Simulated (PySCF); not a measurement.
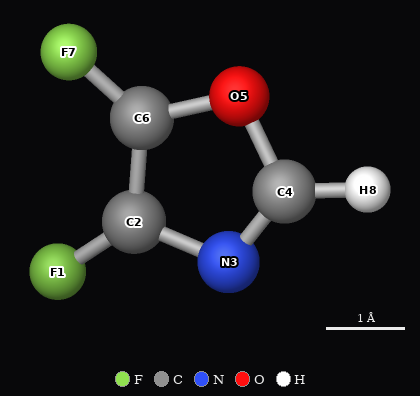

*The input geometry (ball-and-stick view, seen at a tilt; atoms are numbered from 1 in the order of the input).*

Bond lengths as drawn: C–C 1.40 Å, C–F 1.29 Å, C–H 1.08 Å, C–N 1.26 to 1.37 Å and C–O 1.35 to 1.37 Å.

# NMR shielding calculation of C3HF2NO

- system: C3HF2NO, SMILES Fc1ncoc1F
- method: GIAO PBE0/pcSseg-1 NMR shielding, non-relativistic, gas phase (PySCF 2.14.0)

The geometry comes from this level: GFN2-xTB, MD frame at 800 fs, 300 K. It belongs to a series of runs on one base structure; here: MD frame at 800 fs, 300 K. Figures and captions count atoms from 1; the log counts them from 0 in places.

Input
```
{"job": {"kind": "nmr", "xc": "PBE0", "basis": "pcSseg-1", "pop": false}, "charge": 0, "multiplicity": 1}
F     -2.352000    -0.818100    -0.102200
C     -1.070000    -0.790700    -0.226900
N     -0.329300    -1.573400    -1.071200
C      0.882200    -1.267500    -0.946700
O      1.113800    -0.228400    -0.087500
C     -0.117200    -0.003600     0.430700
F     -0.257300     0.689800     1.510900
H      1.710900    -1.481800    -1.609700
```

The first line tells a small driver script what to run in PySCF; the rest is the geometry in Å.

Launch command:
```bash
OMP_NUM_THREADS=1 python <driver script> task.json out
```

What the program printed
```
coarse grid: 8200 points
cycle   1  E = -443.8701681216  dE =  1.670e+00  |g| = 7.132e-01  |ddm| = 2.819e+00
cycle   2  E = -443.7775991178  dE =  9.257e-02  |g| = 1.039e+00  |ddm| = 9.584e-01
cycle   3  E = -443.9568509452  dE = -1.793e-01  |g| = 5.847e-02  |ddm| = 6.071e-01
cycle   4  E = -443.9571855795  dE = -3.346e-04  |g| = 3.899e-02  |ddm| = 6.254e-02
cycle   5  E = -443.9575123480  dE = -3.268e-04  |g| = 6.871e-03  |ddm| = 3.154e-02
cycle   6  E = -443.9575217431  dE = -9.395e-06  |g| = 1.071e-03  |ddm| = 5.271e-03
final grid: 84408 points
cycle   7  E = -444.0189057735  dE = -1.881e-05  |g| = 1.055e-02  |ddm| = 1.783e-02
cycle   8  E = -444.0188613858  dE =  4.439e-05  |g| = 1.880e-02  |ddm| = 1.594e-02
cycle   9  E = -444.0189248639  dE = -6.348e-05  |g| = 1.726e-03  |ddm| = 1.110e-02
cycle  10  E = -444.0189255233  dE = -6.594e-07  |g| = 3.839e-04  |ddm| = 1.386e-03
cycle  11  E = -444.0189255504  dE = -2.712e-08  |g| = 7.670e-05  |ddm| = 2.961e-04
cycle  12  E = -444.0189255515  dE = -1.043e-09  |g| = 3.126e-05  |ddm| = 7.794e-05
cycle  13  E = -444.0189255516  dE = -1.818e-10  |g| = 9.405e-06  |ddm| = 2.887e-05
```

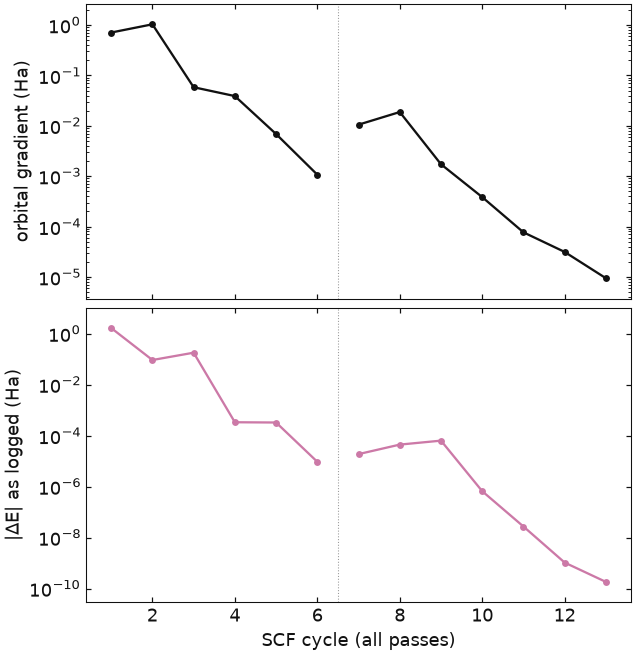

*Convergence of the self-consistent field: orbital gradient and size of the energy change against the SCF cycle. The dotted line marks the change from a coarse to the final integration grid.*

The first 6 cycles use a coarse grid, the final grid takes over at cycle 7, and the field converges after 13 cycles in all.

```
converged SCF energy = -444.0189255516

GIAO shielding tensors (ppm)
atom      isotropic    diamagn.    paramagn.     s11        s22        s33       span
  0 F      341.362     469.958    -128.596    282.588    321.480    420.016    137.428
  1 C       44.286     254.411    -210.125      9.894     43.723     79.239     69.345
  2 N      -25.065     332.749    -357.813   -207.800    -74.358    206.964    414.763
  3 C       56.742     253.193    -196.451     -7.205     69.263    108.167    115.372
  4 O       24.653     399.184    -374.530    -99.949    -13.111    187.020    286.969
  5 C       30.920     251.479    -220.559    -12.141     32.271     72.630     84.771
  6 F      309.749     471.110    -161.361    245.973    276.938    406.336    160.363
  7 H       24.827      27.931      -3.104     20.254     24.694     29.532      9.278
```

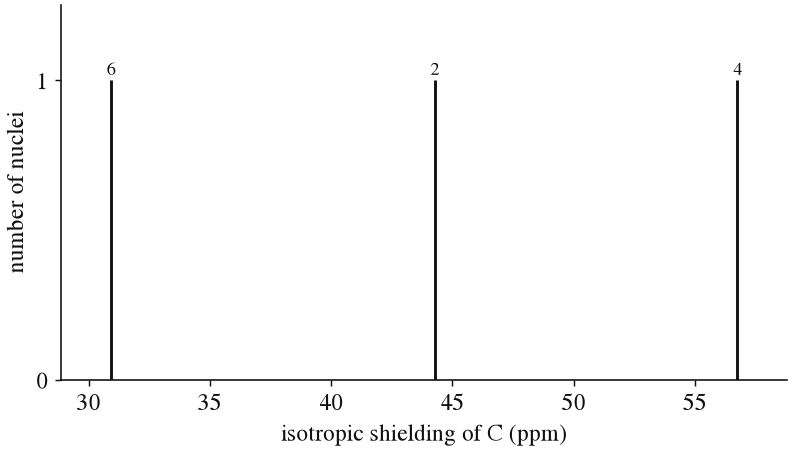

*Isotropic shieldings of the carbon nuclei in this fixed geometry, labelled by atom number; shielding grows to the right, so chemical shift grows to the left.*

The least shielded is C6 (30.9 ppm), the most shielded C4 (56.7 ppm).

Key numbers

```csv
quantity,value
outcome,converged
total energy,−444.018926 hartree
HOMO,−7.17 eV
LUMO,−0.64 eV
dipole moment,1.60 D
"isotropic shielding, F",309.7 to 341.4 ppm
"isotropic shielding, C",30.9 to 56.7 ppm
"isotropic shielding, N",−25.1 ppm
"isotropic shielding, O",24.7 ppm
"isotropic shielding, H",24.8 ppm
hardware,"1 CPU thread, shared host"
wall time,22 s
peak memory,0.57 GiB
```

Hardware used: one thread of Intel Xeon at 2.5 GHz. The machine was shared with other jobs.
